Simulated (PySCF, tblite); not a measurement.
# C5H13GeNSi: geometry, infrared bands and NMR shifts

Aim: predict the infrared bands and NMR shifts of C5H13GeNSi (`C=C[Si@H](/C=C\C)[GeH2][NH2]`).

Computed with tblite 0.8.0 and PySCF 2.14.0, with density-fitted response routines of our own, on a single molecule in the gas phase. Atoms count from 0, in the outputs and in this text.

### 1 The starting structure

21 atoms, charge 0, multiplicity 1; geometry from: force field or distance geometry start.

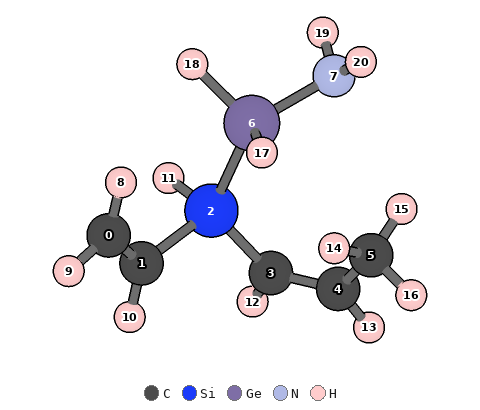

The starting geometry (carbon dark grey, silicon blue, germanium purple, nitrogen light blue, hydrogen pink), atoms numbered.

### 2 Geometry optimisation with GFN2-xTB

What the job is given:

```
{"job": {"kind": "relax", "xc": "GFN2-xTB", "basis": "xTB"}, "charge": 0, "multiplicity": 1}
C      0.459200     2.997700     0.638500
C     -0.457000     2.368200    -0.115600
Si    -0.063300     0.711900    -0.888600
C     -1.618400    -0.173200    -1.146400
C     -2.052500    -1.212000    -0.408400
C     -1.266400    -1.754500     0.725900
Ge     1.663100    -0.207500     0.155400
N      2.035800    -1.978000    -0.120100
H      1.434600     2.580000     0.812800
H      0.124500     3.963700     1.061700
H     -1.446400     2.781100    -0.283900
H      0.369400     1.116200    -2.258800
H     -2.289200     0.136600    -1.948200
H     -3.013900    -1.670800    -0.675100
H     -0.762900    -0.987700     1.338300
H     -0.667200    -2.576800     0.364900
H     -2.025600    -2.202300     1.404900
H      1.512200     0.014700     1.703900
H      2.965700     0.572200    -0.231200
H      2.671200    -2.098400    -0.914800
H      2.418400    -2.364200     0.784200
```

Launch:

```sh
> OMP_NUM_THREADS=1 python probes_run.py task.json out
```

The driver reads the jobs from task.json and runs them one after another.

Log:

```text
step      E/eV     max force
  0    -647.80740    2.748
  1    -648.07800    1.846
  2    -648.18498    0.791
  3    -648.26122    0.653
  4    -648.33369    0.620
  5    -648.35991    0.391
  6    -648.37685    0.367
  7    -648.38691    0.349
  8    -648.39897    0.333
  9    -648.40973    0.262
 10    -648.41435    0.157
 11    -648.41804    0.202
 12    -648.42154    0.205
 13    -648.42551    0.153
 14    -648.42881    0.117
 15    -648.43101    0.094
 16    -648.43266    0.098
 17    -648.43455    0.125
 18    -648.43675    0.149
 19    -648.43882    0.116
 20    -648.44027    0.095
 21    -648.44142    0.099
 22    -648.44286    0.122
 23    -648.44491    0.161
 24    -648.44758    0.170
 25    -648.45037    0.137
 26    -648.45281    0.117
 27    -648.45493    0.115
 28    -648.45748    0.123
 29    -648.46066    0.131
 30    -648.46399    0.145
 31    -648.46717    0.144
 32    -648.46898    0.300
 33    -648.47285    0.212
 34    -648.47560    0.161
 35    -648.47860    0.204
 36    -648.48098    0.150
 37    -648.48379    0.152
 38    -648.48602    0.082
 39    -648.48701    0.164
 40    -648.48859    0.084
 41    -648.49029    0.109
 42    -648.49169    0.070
 43    -648.49244    0.068
 44    -648.49304    0.072
 45    -648.49377    0.085
 46    -648.49452    0.062
 47    -648.49516    0.056
 48    -648.49568    0.078
 49    -648.49618    0.049
 50    -648.49676    0.041
 51    -648.49715    0.050
 52    -648.49751    0.055
 53    -648.49790    0.053
 54    -648.49831    0.051
 55    -648.49868    0.056
 56    -648.49899    0.058
 57    -648.49929    0.055
 58    -648.49964    0.054
 59    -648.50003    0.047
 60    -648.50040    0.049
 61    -648.50069    0.041
 62    -648.50092    0.037
 63    -648.50114    0.045
 64    -648.50142    0.063
 65    -648.50175    0.068
 66    -648.50208    0.051
 67    -648.50240    0.041
 68    -648.50274    0.053
 69    -648.50321    0.068
 70    -648.50377    0.076
 71    -648.50428    0.053
 72    -648.50461    0.041
 73    -648.50489    0.037
 74    -648.50531    0.065
 75    -648.50602    0.091
 76    -648.50705    0.096
 77    -648.50809    0.077
 78    -648.50879    0.079
 79    -648.50924    0.067
 80    -648.50990    0.058
 81    -648.51105    0.062
 82    -648.51184    0.058
 83    -648.51232    0.043
 84    -648.51257    0.043
 85    -648.51291    0.047
 86    -648.51324    0.049
 87    -648.51360    0.046
 88    -648.51389    0.035
 89    -648.51410    0.040
 90    -648.51430    0.050
 91    -648.51455    0.046
 92    -648.51513    0.035
 93    -648.51538    0.042
 94    -648.51580    0.051
 95    -648.51627    0.053
 96    -648.51686    0.050
 97    -648.51743    0.055
 98    -648.51791    0.056
 99    -648.51831    0.050
100    -648.51867    0.054
101    -648.51909    0.044
102    -648.51958    0.058
103    -648.52017    0.067
104    -648.52055    0.059
105    -648.52093    0.039
106    -648.52120    0.042
107    -648.52143    0.038
108    -648.52168    0.048
109    -648.52205    0.050
110    -648.52261    0.063
111    -648.52329    0.076
112    -648.52392    0.065
113    -648.52430    0.056
114    -648.52467    0.050
115    -648.52497    0.038
116    -648.52534    0.036
117    -648.52571    0.043
118    -648.52603    0.034
119    -648.52629    0.040
120    -648.52657    0.042
121    -648.52696    0.066
122    -648.52737    0.076
123    -648.52798    0.051
124    -648.52827    0.030
125    -648.52847    0.031
126    -648.52861    0.032
127    -648.52881    0.034
128    -648.52898    0.039
129    -648.52912    0.028
130    -648.52924    0.029
131    -648.52938    0.025
132    -648.52954    0.027
133    -648.52969    0.030
134    -648.52982    0.026
135    -648.52991    0.022
136    -648.53001    0.020
137    -648.53012    0.029
138    -648.53023    0.027
139    -648.53031    0.020
140    -648.53041    0.021
141    -648.53054    0.031
142    -648.53077    0.031
143    -648.53106    0.031
144    -648.53135    0.033
145    -648.53158    0.033
146    -648.53177    0.054
147    -648.53198    0.039
148    -648.53237    0.033
149    -648.53258    0.032
150    -648.53287    0.038
151    -648.53309    0.033
152    -648.53331    0.025
153    -648.53350    0.026
154    -648.53367    0.030
155    -648.53382    0.045
156    -648.53399    0.029
157    -648.53417    0.028
158    -648.53436    0.041
159    -648.53449    0.024
160    -648.53468    0.028
161    -648.53485    0.031
162    -648.53505    0.042
163    -648.53523    0.040
164    -648.53534    0.024
165    -648.53542    0.020
166    -648.53550    0.026
167    -648.53560    0.032
168    -648.53571    0.028
169    -648.53582    0.024
170    -648.53595    0.028
171    -648.53612    0.033
172    -648.53633    0.044
173    -648.53658    0.044
174    -648.53679    0.031
175    -648.53697    0.029
176    -648.53710    0.031
177    -648.53726    0.029
178    -648.53739    0.025
179    -648.53751    0.021
180    -648.53761    0.026
181    -648.53772    0.026
182    -648.53782    0.021
183    -648.53794    0.020
184    -648.53803    0.019
185    -648.53809    0.014
186    -648.53812    0.013
187    -648.53815    0.010
188    -648.53817    0.009
```

Relaxation path: (not every step is listed)

| step | energy from step 0 (eV) | largest force (eV/Å) |
| --- | --- | --- |
| 0 | 0.0000 | 2.7475 |
| 1 | -0.2706 | 1.8461 |
| 2 | -0.3776 | 0.7912 |
| 3 | -0.4538 | 0.6527 |
| 4 | -0.5263 | 0.6201 |
| 5 | -0.5525 | 0.3908 |
| 6 | -0.5694 | 0.3674 |
| 7 | -0.5795 | 0.3493 |
| 8 | -0.5916 | 0.3329 |
| 25 | -0.6430 | 0.1374 |
| 42 | -0.6843 | 0.0701 |
| 59 | -0.6926 | 0.0473 |
| 76 | -0.6997 | 0.0955 |
| 93 | -0.7080 | 0.0419 |
| 110 | -0.7152 | 0.0632 |
| 127 | -0.7214 | 0.0335 |
| 144 | -0.7239 | 0.0330 |
| 161 | -0.7274 | 0.0314 |
| 178 | -0.7300 | 0.0252 |
| 183 | -0.7305 | 0.0198 |
| 184 | -0.7306 | 0.0193 |
| 185 | -0.7307 | 0.0145 |
| 186 | -0.7307 | 0.0135 |
| 187 | -0.7307 | 0.0105 |
| 188 | -0.7308 | 0.0094 |

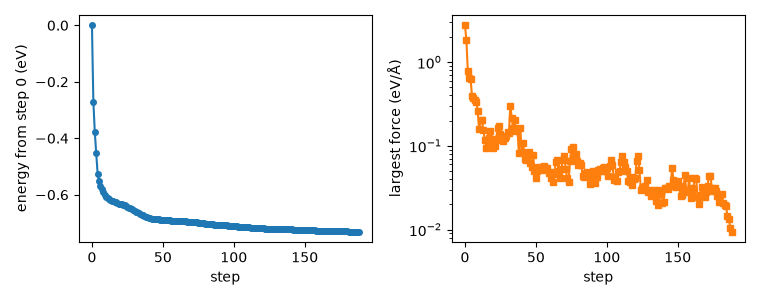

Energy and force, step by step.

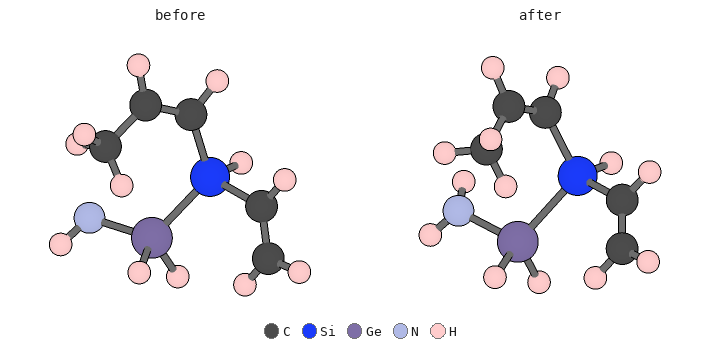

The geometry before (left) and after (right).

Close pairs (by a distance rule), those that changed most:

| bond | before (Å) | after (Å) | change (Å) |
| --- | --- | --- | --- |
| Si2–Ge6 | 2.217 | 2.351 | +0.134 |
| Si2–C3 | 1.808 | 1.887 | +0.080 |
| Ge6–H17 | 1.572 | 1.519 | -0.052 |
| N7–H20 | 1.055 | 1.011 | -0.044 |
| Ge6–H18 | 1.567 | 1.537 | -0.029 |
| C0–H9 | 1.106 | 1.080 | -0.027 |
| C5–H16 | 1.113 | 1.090 | -0.022 |
| C0–C1 | 1.343 | 1.322 | -0.021 |

The next job starts from the end point, and lists it.

### 3 Harmonic vibrations with GFN2-xTB

What the job is given:

```
{"job": {"kind": "ir", "xc": "GFN2-xTB", "basis": "xTB"}, "charge": 0, "multiplicity": 1}
C      0.042254     2.759591     0.987931
C     -0.541427     2.252484    -0.084640
Si     0.109841     0.759022    -1.042451
C     -1.283236    -0.478467    -1.342469
C     -1.879552    -1.231083    -0.425927
C     -1.565812    -1.239719     1.029357
Ge     1.976576    -0.166102     0.047316
N      2.067490    -1.946250    -0.351750
H      0.947163     2.326573     1.392316
H     -0.339585     3.620139     1.516866
H     -1.446606     2.717927    -0.455164
H      0.520744     1.239823    -2.379980
H     -1.611726    -0.582340    -2.369567
H     -2.666686    -1.920108    -0.718220
H     -0.818869    -0.490300     1.281605
H     -1.189405    -2.221470     1.317268
H     -2.469010    -1.050589     1.609827
H      1.999299    -0.208457     1.565731
H      3.316120     0.521982    -0.261138
H      1.958130    -2.193736    -1.324820
H      2.865376    -2.451979     0.007440
```

Log:

```text
mode    cm-1     km/mol
  1      27.0      0.65
  2      39.7      0.33
  3      49.8      0.04
  4      66.9      0.33
  5      96.3      0.71
  6     114.4      2.38
  7     122.1      0.61
  8     142.8      0.91
  9     192.9     25.43
 10     226.6     10.93
 11     309.9      1.31
 12     340.7     20.00
 13     350.2     18.26
 14     384.2     23.36
 15     468.5      8.42
 16     514.5    175.47
 17     535.6     55.52
 18     612.1    207.68
 19     628.3     85.71
 20     637.7     67.49
 21     655.9    155.97
 22     670.0     66.77
 23     684.6     14.30
 24     721.1    243.87
 25     758.6    120.02
 26     819.0    199.62
 27     874.3    247.92
 28     918.2     14.49
 29     941.1      0.17
 30     980.1      6.60
 31     998.8      7.51
 32    1018.7     11.84
 33    1034.7      1.05
 34    1065.5      7.09
 35    1235.4      0.38
 36    1261.3      2.43
 37    1336.0      1.97
 38    1398.5     10.38
 39    1415.9      2.40
 40    1459.4      6.07
 41    1471.8     10.12
 42    1514.4     25.64
 43    1667.3      8.24
 44    1681.7     65.59
 45    1713.8    638.13
 46    1858.0    532.09
 47    2105.8    401.25
 48    2995.0     18.97
 49    2999.7     29.53
 50    3009.7     28.62
 51    3027.4     15.14
 52    3028.9     36.60
 53    3032.9    105.30
 54    3050.1     34.43
 55    3076.7     71.50
 56    3421.4      1.07
 57    3447.8      7.91
```

Which atoms move in the most intense modes:

| cm⁻¹ | km/mol | atoms |
| --- | --- | --- |
| 514 | 175.5 | N7 39 %, H20 21 %, H19 21 % |
| 612 | 207.7 | H17 31 %, H11 30 %, H19 12 % |
| 721 | 243.9 | Si2 19 %, H12 18 %, H13 13 %, C3 12 % |
| 819 | 199.6 | H19 29 %, H17 24 %, H20 24 %, N7 11 % |
| 874 | 247.9 | H17 52 %, H18 43 % |
| 1714 | 638.1 | H18 95 % |
| 1858 | 532.1 | H17 94 % |
| 2106 | 401.2 | H11 97 % |

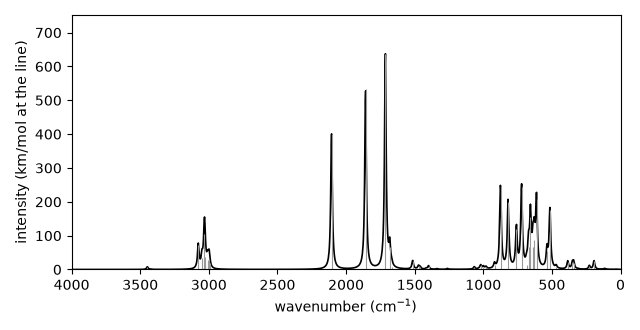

The infrared spectrum from these modes, unscaled. Lines are broadened to a width of 14 cm⁻¹ (Lorentzian).

### 4 Nuclear shieldings: PBE0/pcSseg-1

Settings changed since step 3:

```diff
@@ -1,2 +1,2 @@
-{"job": {"kind": "ir", "xc": "GFN2-xTB", "basis": "xTB"}, "charge": 0, "multiplicity": 1}
+{"job": {"kind": "nmr", "xc": "PBE0", "basis": "pcSseg-1"}, "charge": 0, "multiplicity": 1}
 C      0.042254     2.759591     0.987931
```

With the program's defaults for keys left out, this is: GIAO PBE0/pcSseg-1 NMR shielding, non-relativistic, gas phase.

Log:

```text
coarse grid: 76984 points
cycle   1  E = -2618.5006591137  dE = -1.883e-02  |g| = 1.007e+00  |ddm| = 4.182e+00
cycle   2  E = -2618.4239685378  dE =  7.669e-02  |g| = 1.128e+00  |ddm| = 1.302e+00
cycle   3  E = -2618.6125099593  dE = -1.885e-01  |g| = 1.595e-01  |ddm| = 8.993e-01
cycle   4  E = -2618.6176552320  dE = -5.145e-03  |g| = 5.994e-02  |ddm| = 1.673e-01
cycle   5  E = -2618.6183584588  dE = -7.032e-04  |g| = 1.193e-02  |ddm| = 5.211e-02
cycle   6  E = -2618.6183895589  dE = -3.110e-05  |g| = 5.510e-03  |ddm| = 1.431e-02
cycle   7  E = -2618.6183970457  dE = -7.487e-06  |g| = 9.914e-04  |ddm| = 5.545e-03
final grid: 161832 points
cycle   8  E = -2618.6183940504  dE =  1.341e-07  |g| = 1.426e-03  |ddm| = 3.697e-03
cycle   9  E = -2618.6183930951  dE =  9.552e-07  |g| = 2.428e-03  |ddm| = 3.675e-03
cycle  10  E = -2618.6183945520  dE = -1.457e-06  |g| = 2.318e-04  |ddm| = 2.205e-03
cycle  11  E = -2618.6183945649  dE = -1.295e-08  |g| = 4.179e-05  |ddm| = 2.378e-04
cycle  12  E = -2618.6183945652  dE = -2.715e-10  |g| = 4.411e-06  |ddm| = 3.866e-05
converged SCF energy = -2618.6183945652

GIAO shielding tensors (ppm)
atom      isotropic    diamagn.    paramagn.     s11        s22        s33       span
  0 C       44.768     254.885    -210.117    -77.519     51.428    160.395    237.914
  1 C       43.198     261.938    -218.740    -73.503     29.258    173.839    247.341
  2 Si     399.966     882.411    -482.446    365.256    410.878    423.763     58.506
  3 C       62.990     262.095    -199.105    -41.906     66.769    164.106    206.012
  4 C       26.102     254.795    -228.693   -102.739     23.165    157.879    260.618
  5 C      162.010     251.950     -89.940    149.656    157.660    178.714     29.058
  6 Ge    1488.520    2758.820   -1270.299   1364.243   1434.843   1666.474    302.230
  7 N      279.932     316.967     -37.035    239.915    268.434    331.446     91.532
  8 H       25.660      32.946      -7.285     22.510     23.924     30.547      8.037
  9 H       25.365      28.273      -2.908     22.641     24.565     28.889      6.248
 10 H       25.092      30.500      -5.408     23.004     24.846     27.426      4.423
 11 H       26.851      29.639      -2.787     23.939     24.566     32.049      8.111
 12 H       25.797      31.100      -5.304     24.074     26.221     27.095      3.021
 13 H       24.629      29.657      -5.028     22.634     24.118     27.136      4.502
 14 H       29.489      35.099      -5.611     25.441     28.789     34.236      8.795
 15 H       29.538      30.786      -1.248     25.849     28.077     34.689      8.840
 16 H       29.822      29.911      -0.089     26.446     26.996     36.024      9.578
 17 H       26.785      31.358      -4.573     20.997     22.456     36.903     15.906
 18 H       26.419      29.704      -3.285     19.144     21.836     38.277     19.133
 19 H       32.478      32.454       0.025     23.674     29.388     44.374     20.700
 20 H       32.282      30.150       2.132     23.002     27.629     46.216     23.213
```

Wall time 85 s (1 thread of Arm Neoverse N1, shared host); peak memory 1.1 GiB.

The references, computed at this level on geometries of the same kind, shield at (ppm): 1H TMS 31.72, 13C TMS 186.9, 29Si TMS 349.2, 15N NH3 267.7, 73Ge GeMe4 1331. Their shielding less the atom's gives the shift. The references are single molecules in the gas phase, so shifts against H2O, NH3, PH3, H3PO4 or CFCl3 are not on the usual liquid scales and can be off by tens of ppm. Atoms listed in one row are averaged.

| atoms | environment | σ (ppm) | δ (ppm) |
| --- | --- | --- | --- |
| C4 | alkene CH | 26.1 | 160.8 |
| C1 | alkene CH | 43.2 | 143.7 |
| C0 | terminal =CH2 carbon | 44.8 | 142.2 |
| C3 | alkene CH | 63.0 | 123.9 |
| C5 | allylic methyl carbon | 162.0 | 24.9 |
| H13 | hydrogen on an alkene CH | 24.63 | 7.09 |
| H10 | hydrogen on an alkene CH | 25.09 | 6.62 |
| H9 | hydrogen on a terminal =CH2 carbon | 25.37 | 6.35 |
| H8 | hydrogen on a terminal =CH2 carbon | 25.66 | 6.06 |
| H12 | hydrogen on an alkene CH | 25.80 | 5.92 |
| H18 | hydrogen on a germanium bonded to N, Si | 26.42 | 5.30 |
| H17 | hydrogen on a germanium bonded to N, Si | 26.79 | 4.93 |
| H11 | hydrogen on a silicon bonded to 2 C, Ge | 26.85 | 4.87 |
| H14, H15, H16 | hydrogen on an allylic methyl carbon | 29.62 | 2.10 |
| H19, H20 | hydrogen on a nitrogen bonded to Ge | 32.38 | -0.66 |
| Si2 | silicon bonded to 2 C, Ge, H | 400.0 | -50.8 |
| Ge6 | germanium bonded to N, Si, 2 H | 1489 | -158 |
| N7 | nitrogen bonded to Ge, 2 H | 279.9 | -12.2 |

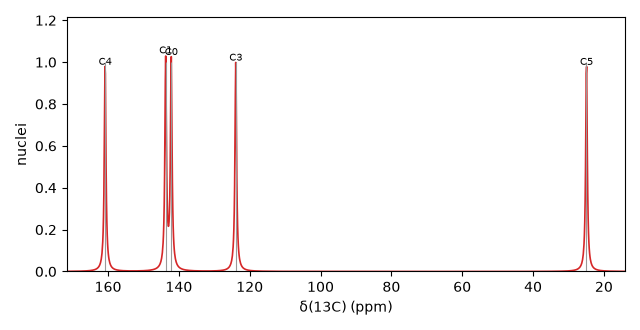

13C lines at the computed shifts, without couplings. Lines are broadened to a width of 0.54 ppm (Lorentzian).

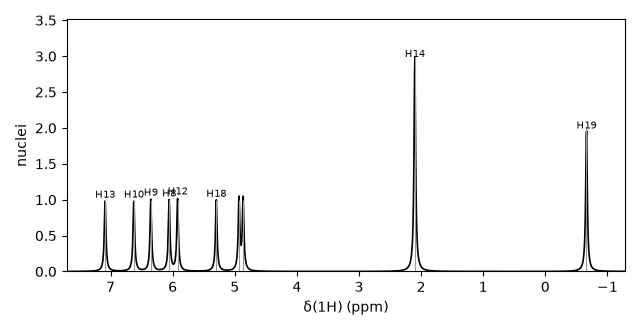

1H lines at the computed shifts, without couplings. Lines are broadened to a width of 0.03 ppm (Lorentzian).

The run also stored atomic charges by several schemes (e):

| atoms | Mulliken | IAO | Hirshfeld | ESP fit |
| --- | --- | --- | --- | --- |
| C0 | -0.16 | -0.28 | -0.09 | -0.26 |
| C1 | -0.49 | -0.40 | -0.14 | -0.37 |
| Si2 | 0.75 | 0.61 | 0.27 | 0.41 |
| C3 | -0.44 | -0.45 | -0.16 | -0.38 |
| C4 | -0.16 | -0.09 | -0.02 | -0.03 |
| C5 | -0.25 | -0.42 | -0.11 | -0.27 |
| Ge6 | 0.14 | 0.46 | 0.27 | 0.46 |
| N7 | -0.67 | -0.80 | -0.33 | -0.98 |

Hirshfeld charges:

C0 -0.09; C1 -0.14; Si2 0.27; C3 -0.16; C4 -0.02; C5 -0.11; Ge6 0.27; N7 -0.33; H8 0.04; H9 0.05; H10 0.04; H11 -0.08; H12 0.04; H13 0.05; H14 0.03; H15 0.05; H16 0.05; H17 -0.08; H18 -0.10; H19 0.10; H20 0.11

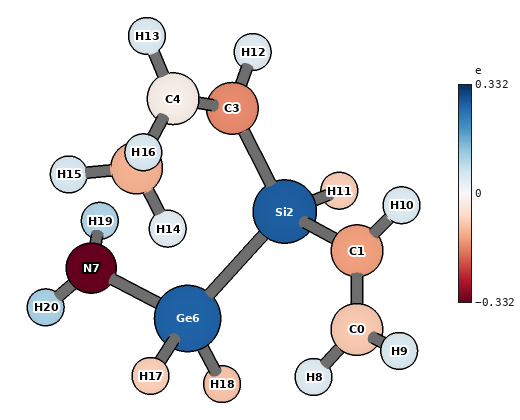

Hirshfeld charges, as colours on the atoms.

Mayer bond orders: C0–C1 1.99, C1–Si2 0.88, Si2–C3 0.89, C3–C4 1.93, C4–C5 1.07, Si2–Ge6 0.92, Ge6–N7 0.93.

### 5 What came out

```
                                                              quantity                                                            value
                             strongest single infrared mode (GFN2-xTB)                                            1714 cm⁻¹, 638 km/mol
                                          zero-point energy (GFN2-xTB)                                                    98.9 kcal/mol
                                13C shifts against TMS (PBE0/pcSseg-1)                             160.8, 143.7, 142.2, 123.9, 24.9 ppm
1H shifts against TMS (PBE0/pcSseg-1, means over atoms taken as alike)  7.09, 6.62, 6.35, 6.06, 5.92, 5.30, 4.93, 4.87, 2.10, -0.66 ppm
                               29Si shifts against TMS (PBE0/pcSseg-1)                                                        -50.8 ppm
                             73Ge shifts against GeMe4 (PBE0/pcSseg-1)                                                         -158 ppm
                                15N shifts against NH3 (PBE0/pcSseg-1)                                                        -12.2 ppm
```

Relaxing lowered the energy by 0.731 eV in 188 steps; the close pair that moved most is Si2–Ge6, from 2.217 to 2.351 Å. No mode is imaginary among the 57: a minimum at this level. The strongest single mode, at 1714 cm⁻¹, moves mainly H18. Unscaled tight-binding wavenumbers are off by several per cent, some by more. Its intensities can rank the bands wrongly. At PBE0/pcSseg-1: Shielding is most anisotropic at Ge6 (span 302 ppm, paramagnetic term -1270 ppm). Spin-orbit coupling is left out, which matters for shieldings and couplings at and beside the heavy atoms.
